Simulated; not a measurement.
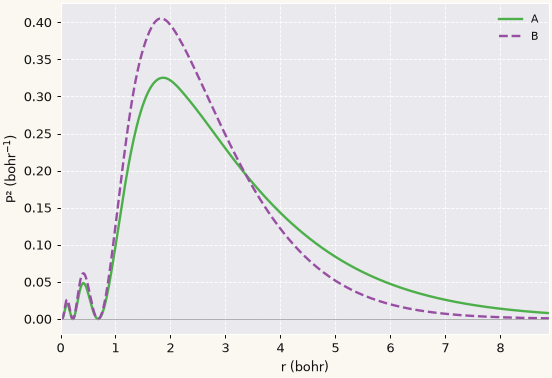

Two charge states of lutetium were computed: Lu in [Xe] 4f14 5d2 6s1; Lu⁺ in [Xe] 4f14 5d2. Computed with the in-house radial solver: scalar-relativistic Kohn-Sham, SCAN, spin-unpolarised, spherical densities, finite nucleus.

The plot shows P² of the 5d orbital in both runs (large components where relativistic).

**Which curve belongs to which run?**

A is Lu in [Xe] 4f14 5d2 6s1 (⟨r⟩ = 3.17 bohr, eigenvalue −1.23 eV); B is Lu⁺ in [Xe] 4f14 5d2 (⟨r⟩ = 2.63 bohr, eigenvalue −6.66 eV). Fewer electrons screen less, so the orbital shrinks.

Time and hardware: of two timed runs behind this, the shorter took 0.15 s of wall time and the longer 0.17 s, on one thread (processor not recorded).
